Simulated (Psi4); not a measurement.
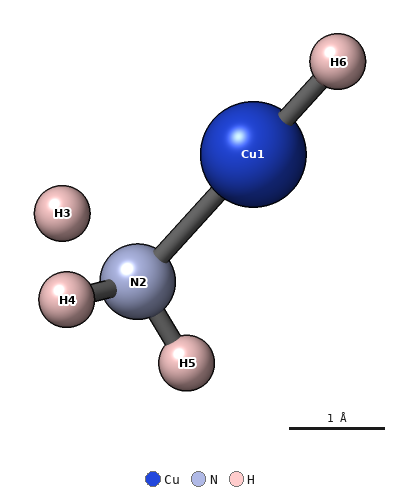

The input geometry (ball-and-stick view, seen at a tilt; atoms are numbered from 1 in the order of the input). Sticks mark near contacts.

# Polarizability calculation of CuNH4

CuNH4 (Cu(NH3)H), computed with CC2/6-31G, RHF (Psi4 1.11).

A bond length was changed on purpose from its optimised value. The run did not end well.

### Input (job.py)
```python
import psi4

psi4.set_memory('1600 MB')
psi4.set_num_threads(1)
psi4.set_output_file('output.dat', False)

molecule = psi4.geometry("""
Cu
N 1 1.969313
H 2 2.036 1 109.68924
H 2 1.018133 1 108.78017 3 -119.8723
H 2 1.018009 4 109.65159 1 119.69076
H 1 1.445895 4 156.5754 2 -179.27025
symmetry c1
""")

psi4.set_options({
    'reference': 'rhf',
    'scf_type': 'pk',
    'omega': [532, 'nm'],
})

e_tot = psi4.properties('cc2/6-31G', properties=['polarizability'])
print('E =', round(e_tot, 9))
for k, v in sorted(psi4.core.scalar_variables().items()):
    print(f'{k:45s} {v:18.10f}')
```

Run on 1 thread of AMD EPYC (Zen 3), 192 GiB of memory available, shared host.

Launch command:
```bash
python job.py
```

### What the program printed
```
Psi4 1.11 release

    Primary   basis highest AM E, G, H:  7, 6, 3
    Auxiliary basis highest AM E, G, H:  7, 7, 4
    Onebody   basis highest AM E, G, H:  -, -, -
    Solid Harmonics ordering:            Gaussian

   => Loading Basis Set <=

    Name: 6-31G
    Role: ORBITAL
    Keyword: BASIS

         ---------------------------------------------------------
                                   SCF
                              RHF Reference
                        1 Threads,   1525 MiB Core
         ---------------------------------------------------------

  ==> Geometry <==

    Molecular point group: c1
    Full point group: C1

    Geometry (in Angstrom), charge = 0, multiplicity = 1:

       Center              X                  Y                   Z               Mass
    ------------   -----------------  -----------------  -----------------  -----------------
         CU           0.000226243765     0.011671397074    -0.412988759847    62.929597720000
         N            0.000226243765     0.011671397074     1.556324240153    14.003074004430
         H            0.000226243765    -1.905291488609     2.242290197702     1.007825032230
         H           -0.835632316669     0.491773817498     1.884099984436     1.007825032230
         H            0.828672480823     0.496281539424     1.895694489760     1.007825032230
         H           -0.010536803822     0.026296007229    -1.858769735171     1.007825032230

  Running in c1 symmetry.

  Rotational constants: A =      3.09613  B =      0.27230  C =      0.26111 [cm^-1]
  Rotational constants: A =  92819.72082  B =   8163.36292  C =   7827.92198 [MHz]
  Nuclear repulsion =   93.448206343028815

  Charge       = 0
  Multiplicity = 1
  Electrons    = 40
  Nalpha       = 20
  Nbeta        = 20

  ==> Algorithm <==

  SCF Algorithm Type is PK.
  DIIS enabled.
  MOM disabled.
  Fractional occupation disabled.
  Guess Type is SAD.
  Energy threshold   = 1.00e-10
  Density threshold  = 1.00e-10
  Integral threshold = 1.00e-12

  ==> Primary Basis <==

  Basis Set: 6-31G
    Blend: 6-31G
    Number of shells: 24
    Number of basis functions: 46
    Number of Cartesian functions: 46
    Spherical Harmonics?: false
    Max angular momentum: 2

  ==> Integral Setup <==

  Using in-core PK algorithm.
   Calculation information:
      Number of atoms:                   6
      Number of AO shells:              24
      Number of primitives:             72
      Number of atomic orbitals:        46
      Number of basis functions:        46

      Integral cutoff                 1.00e-12
      Number of threads:                 1

  Performing in-core PK
  Using 1169642 doubles for integral storage.
  We computed 43158 shell quartets total.
  Whereas there are 45150 unique shell quartets.

  ==> DiskJK: Disk-Based J/K Matrices <==

    J tasked:                  Yes
    K tasked:                  Yes
    wK tasked:                  No
    Memory [MiB]:             1144
    Schwarz Cutoff:          1E-12

  Minimum eigenvalue in the overlap matrix is 1.1956804986E-03.
  Reciprocal condition number of the overlap matrix is 2.6059524915E-04.
    Using symmetric orthogonalization.

  ==> Pre-Iterations <==

  SCF Guess: Superposition of Atomic Densities via on-the-fly atomic UHF (no occupation information).

   -------------------------
    Irrep   Nso     Nmo
   -------------------------
     A         46      46
   -------------------------
    Total      46      46
   -------------------------

  ==> Iterations <==

                        Total Energy        Delta E     RMS |[F,P]|

   @RHF iter SAD: -1691.49646135074568   -1.69150e+03   0.00000e+00
   @RHF iter   1: -1692.66905592682338   -1.17259e+00   6.70359e-02 DIIS/ADIIS
   @RHF iter   2: -1659.91208667215028    3.27570e+01   1.22760e-01 ADIIS
   @RHF iter   3: -1693.50202931402168   -3.35899e+01   5.25346e-02 DIIS/ADIIS
   @RHF iter   4: -1694.92166156363646   -1.41963e+00   1.70513e-02 DIIS/ADIIS
   @RHF iter   5: -1695.12624494859938   -2.04583e-01   3.17155e-03 DIIS/ADIIS
   @RHF iter   6: -1695.14440439298096   -1.81594e-02   2.18445e-03 DIIS/ADIIS
   @RHF iter   7: -1695.15018339184007   -5.77900e-03   1.32677e-03 DIIS/ADIIS
   @RHF iter   8: -1695.15571383862653   -5.53045e-03   3.49679e-04 DIIS/ADIIS
   @RHF iter   9: -1695.15665521662845   -9.41378e-04   2.94535e-04 DIIS/ADIIS
   @RHF iter  10: -1695.15703530629094   -3.80090e-04   1.52000e-04 DIIS/ADIIS
   @RHF iter  11: -1695.15706222592303   -2.69196e-05   4.35142e-05 DIIS
   @RHF iter  12: -1695.15706893216679   -6.70624e-06   1.53456e-05 DIIS
   @RHF iter  13: -1695.15707217233125   -3.24016e-06   6.38418e-06 DIIS
   @RHF iter  14: -1695.15707288184058   -7.09509e-07   3.12963e-06 DIIS
   @RHF iter  15: -1695.15707301077191   -1.28931e-07   1.14837e-06 DIIS
   @RHF iter  16: -1695.15707301993393   -9.16202e-09   6.99752e-07 DIIS
   @RHF iter  17: -1695.15707302111946   -1.18553e-09   1.58056e-07 DIIS
   @RHF iter  18: -1695.15707302124929   -1.29830e-10   5.53803e-08 DIIS
   @RHF iter  19: -1695.15707302127157   -2.22826e-11   1.55621e-08 DIIS
   @RHF iter  20: -1695.15707302127453   -2.95586e-12   3.96291e-09 DIIS
   @RHF iter  21: -1695.15707302127407    4.54747e-13   6.16030e-10 DIIS
   @RHF iter  22: -1695.15707302127680   -2.72848e-12   3.63377e-10 DIIS
   @RHF iter  23: -1695.15707302127339    3.41061e-12   6.35406e-11 DIIS
  Energy and wave function converged.

  ==> Post-Iterations <==

    Orbital Energies [Eh]
    ---------------------

    Doubly Occupied:

       1A   -328.720022     2A    -40.782893     3A    -35.585931
       4A    -35.580820     5A    -35.580208     6A    -15.665119
       7A     -4.966261     8A     -3.284598     9A     -3.273605
      10A     -3.273356    11A     -1.173749    12A     -0.707895
      13A     -0.571352    14A     -0.480159    15A     -0.438050
      16A     -0.425014    17A     -0.424835    18A     -0.416605
      19A     -0.378229    20A     -0.275759

    Virtual:

      21A     -0.045436    22A      0.101968    23A      0.105133
      24A      0.133534    25A      0.218735    26A      0.270215
      27A      0.282828    28A      0.420416    29A      0.433969
      30A      0.435971    31A      0.692676    32A      0.951639
      33A      0.961767    34A      1.012187    35A      1.046764
      36A      1.167243    37A      1.212401    38A      1.319272
      39A      1.602815    40A      1.627703    41A      2.509174
      42A      2.509662    43A      2.539965    44A      2.551237
      45A      2.862246    46A     40.641726

    Final Occupation by Irrep:
              A
    DOCC [    20 ]
    NA   [    20 ]
    NB   [    20 ]

  @RHF Final Energy: -1695.15707302127339

   => Energetics <=

    Nuclear Repulsion Energy =             93.4482063430288150
    One-Electron Energy =               -2553.2016314421807692
    Two-Electron Energy =                 764.5963520778788052
    Total Energy =                      -1695.1570730212733906

Computation Completed

Properties will be evaluated at   0.000000,   0.000000,   0.000000 [a0]

Properties computed using the SCF density matrix

 Multipole Moments:

 ------------------------------------------------------------------------------------
     Multipole            Electronic (a.u.)      Nuclear  (a.u.)        Total (a.u.)
 ------------------------------------------------------------------------------------

 L = 1.  Multiply by 2.5417464519 to convert [e a0] to [Debye]
 Dipole X            :          0.0238954           -0.0172449            0.0066505
 Dipole Y            :          0.7069172           -0.8896260           -0.1827088
 Dipole Z            :         -2.9871049            5.8220772            2.8349723
 Magnitude           :                                                    2.8408616

 ------------------------------------------------------------------------------------

	total time  =          2 seconds =       0.03 minutes
 MINTS: Wrapper to libmints.

   Calculation information:
      Number of threads:                 1
      Number of atoms:                   6
      Number of AO shells:              24
      Number of SO shells:              24
      Number of primitives:             72
      Number of atomic orbitals:        46
      Number of basis functions:        46

      Number of irreps:                  1
      Integral cutoff                 1.00e-12
      Number of functions per irrep: [  46 ]

 OEINTS: Overlap, kinetic, potential, dipole, and quadrupole integrals
         stored in file 35.

      Computing two-electron integrals...done
      Computed 334277 non-zero two-electron integrals.
        Stored in file 33.

	Wfn Parameters:
	--------------------
	Wavefunction         = CC2
	Number of irreps     = 1
	Number of MOs        = 46
	Number of active MOs = 46
	AO-Basis             = NONE
	Semicanonical        = false
	Reference            = RHF
	Print Level          = 1

	IRREP	# MOs	# FZDC	# DOCC	# SOCC	# VIRT	# FZVR
	-----	-----	------	------	------	------	------
	 A	   46	    0	    20	    0	    26	    0
	Transforming integrals...
	IWL integrals will be deleted.
	(OO|OO)...
	Presorting SO-basis two-electron integrals.
	Sorting File: SO Ints (nn|nn) nbuckets = 1
	Constructing frozen core operators
	Starting first half-transformation.
	Sorting half-transformed integrals.
	First half integral transformation complete.
	Starting second half-transformation.
	Two-electron integral transformation complete.
	(OO|OV)...
	Starting second half-transformation.
	Two-electron integral transformation complete.
	(OO|VV)...
	Starting second half-transformation.
	Two-electron integral transformation complete.
	(OV|OO)...
	Starting first half-transformation.
	Sorting half-transformed integrals.
	First half integral transformation complete.
	Starting second half-transformation.
	Two-electron integral transformation complete.
	(OV|OV)...
	Starting second half-transformation.
	Two-electron integral transformation complete.
	(OV|VV)...
	Starting second half-transformation.
	Two-electron integral transformation complete.
	(VV|OO)...
	Starting first half-transformation.
	Sorting half-transformed integrals.
	First half integral transformation complete.
	Starting second half-transformation.
	Two-electron integral transformation complete.
	(VV|OV)...
	Starting second half-transformation.
	Two-electron integral transformation complete.
	(VV|VV)...
	Starting second half-transformation.
	Two-electron integral transformation complete.
	Frozen core energy     =      0.00000000000000

	Size of irrep 0 of <ab|cd> integrals:      0.457 (MW) /      3.656 (MB)
	Total:                                     0.457 (MW) /      3.656 (MB)

	Size of irrep 0 of <ia|bc> integrals:      0.352 (MW) /      2.812 (MB)
	Total:                                     0.352 (MW) /      2.812 (MB)

	Size of irrep 0 of tijab amplitudes:       0.270 (MW) /      2.163 (MB)
	Total:                                     0.270 (MW) /      2.163 (MB)

	Nuclear Rep. energy          =     93.44820634302882
	SCF energy                   =  -1695.15707302127339
	One-electron energy          =  -2553.20163147858102
	Two-electron energy          =    764.59635211427872
	Reference energy             =  -1695.15707302127339

	total time  =          1 seconds =       0.02 minutes
            **************************
            *                        *
            *        CCENERGY        *
            *                        *
            **************************

    Nuclear Rep. energy (wfn)     =   93.448206343028815
    SCF energy          (wfn)     = -1695.157073021273391
    Reference energy    (file100) = -1695.157073021273391

    Input parameters:
    -----------------
    Wave function   =     CC2
    Reference wfn   =     RHF
    Brueckner       =     No
    Memory (Mbytes) =     1600.0
    Maxiter         =     50
    R_Convergence   =     1.0e-07
    E_Convergence   =     1.0e-08
    Restart         =     Yes
    DIIS            =     Yes
    AO Basis        =     NONE
    ABCD            =     NEW
    Cache Level     =     2
    Cache Type      =     LOW
    Print Level     =     1
    Num. of threads =     1
    # Amps to Print =     10
    Print MP2 Amps? =     No
    Analyze T2 Amps =     No
    Print Pair Ener =     No
    Local CC        =     No
    SCS-MP2         =     False
    SCSN-MP2        =     False
    SCS-CCSD        =     False

MP2 correlation energy -0.5070247178184527
                Solving CC Amplitude Equations
                ------------------------------
  Iter             Energy              RMS        T1Diag      D1Diag    New D1Diag    D2Diag
  ----     ---------------------    ---------   ----------  ----------  ----------   --------
     0        -0.507024717818453    0.000e+00    0.000000    0.000000    0.000000    0.220975
     1        -0.501436855978632    1.566e-01    0.024760    0.129764    0.129764    0.220975
     2        -0.521631782473762    1.005e-01    0.023776    0.123973    0.123973    0.247664
     3        -0.527216786024413    1.092e-01    0.029608    0.158615    0.158615    0.259715
     4        -0.522106037955159    1.051e-01    0.020378    0.103853    0.103853    0.238346
     5        -0.515653079136485    9.856e-02    0.021322    0.097224    0.097224    0.238330
     6        -0.511657604885498    8.715e-02    0.027432    0.144315    0.144315    0.245818
     7        -0.511301950257083    9.435e-02    0.027949    0.148527    0.148527    0.257571
     8        -0.511053930094042    1.203e-01    0.061284    0.336379    0.336379    0.308929
     9        -0.511813217659497    1.642e-01    0.061941    0.341197    0.341197    0.316584
    10        -0.511242673189177    1.759e-01    0.056874    0.311074    0.311074    0.274151
    11        -0.513289830999090    1.079e-01    0.057650    0.307739    0.307739    0.284363
    12        -0.498929411230395    1.388e-01    0.073555    0.435060    0.435060    0.282272
    13        -0.501093748679462    1.375e-01    0.074189    0.428621    0.428621    0.331431
    14        -0.501476492007828    6.839e-02    0.073158    0.422148    0.422148    0.312130
    15        -0.501635315731425    5.037e-02    0.073914    0.427938    0.427938    0.313479
    16        -0.499366940395949    3.958e-02    0.081323    0.479663    0.479663    0.334762
    17        -0.496673152351347    3.993e-02    0.089215    0.535016    0.535016    0.373132
    18        -0.502308254290139    5.394e-02    0.075632    0.439957    0.439957    0.316215
    19        -0.506675315921603    3.721e-02    0.063656    0.357453    0.357453    0.271430
    20        -0.506464552267613    5.573e-02    0.064552    0.362116    0.362116    0.272800
    21        -0.504548844246738    5.591e-02    0.071059    0.405513    0.405513    0.291786
    22        -0.500736395783488    4.893e-02    0.079633    0.471257    0.471257    0.334584
    23        -0.501476460342342    3.916e-02    0.076815    0.443993    0.443993    0.326483
    24        -0.501957480362243    5.237e-02    0.078449    0.451028    0.451028    0.312047
    25        -0.495469061462054    5.091e-02    0.106049    0.647234    0.647234    0.435047
    26        -0.498090377899062    1.826e-01    0.090394    0.543738    0.543738    0.381345
    27        -0.500388909802407    6.685e-02    0.087117    0.520183    0.520183    0.356544
    28        -0.507734953207891    1.214e-01    0.064939    0.365071    0.365071    0.299321
    29        -0.511873514156952    1.547e-01    0.053754    0.269910    0.269910    0.322594
    30        -0.512165691306910    2.173e-01    0.055167    0.271333    0.271333    0.339996
    31        -0.514780961913711    2.428e-01    0.057696    0.313358    0.313358    0.397070
    32        -0.516846594362309    3.475e-01    0.051663    0.277243    0.277243    0.354001
    33        -0.502872066654757    2.873e-01    0.097932    0.600505    0.600505    0.430993
    34        -0.506832152957894    1.304e-01    0.072767    0.432535    0.432535    0.306771
    35        -0.513385331012502    8.937e-02    0.053104    0.268967    0.268967    0.384592
    36        -0.512708073409122    3.206e-01    0.055976    0.294437    0.294437    0.406266
    37        -0.513739772757753    3.530e-01    0.057495    0.314327    0.314327    0.436584
    38        -0.514918341507131    4.084e-01    0.059922    0.330775    0.330775    0.565442
    39        -0.514262603402335    5.763e-01    0.054612    0.282443    0.282443    0.481819
    40        -0.513610137562911    4.513e-01    0.055385    0.263256    0.263256    0.510270
    41        -0.513077537186294    4.627e-01    0.056422    0.272552    0.272552    0.499428
    42        -0.507804144718742    4.469e-01    0.082227    0.478720    0.478720    0.365285
    43        -0.506655988985125    3.227e-01    0.089895    0.533040    0.533040    0.347696
    44        -0.505835228510338    3.035e-01    0.087198    0.509981    0.509981    0.343527
    45        -0.506832646782981    2.690e-01    0.092704    0.547540    0.547540    0.339864
    46        -0.501679252231598    2.907e-01    0.104363    0.619910    0.619910    0.415563
    47        -0.503659981687198    3.937e-01    0.094729    0.564385    0.564385    0.347334
    48        -0.504576743630495    2.182e-01    0.094924    0.570999    0.570999    0.354188
    49        -0.504628209147454    1.896e-01    0.092473    0.555350    0.555350    0.350142
    50        -0.505621655549019    1.628e-01    0.083010    0.500249    0.500249    0.363057

     ** Wave function not converged to 1.0e-07 **
```

### Standard output
```
Traceback (most recent call last):
  [frames left out]
RuntimeError:
Fatal Error: Coupled Cluster wave function not converged.
```

### What the run reported

```csv
quantity,value
outcome,not converged
wall time,26 s
peak memory,0.23 GiB
```

The run did not converge: “Fatal Error: Coupled Cluster wave function not converged.” Its last values are not results.
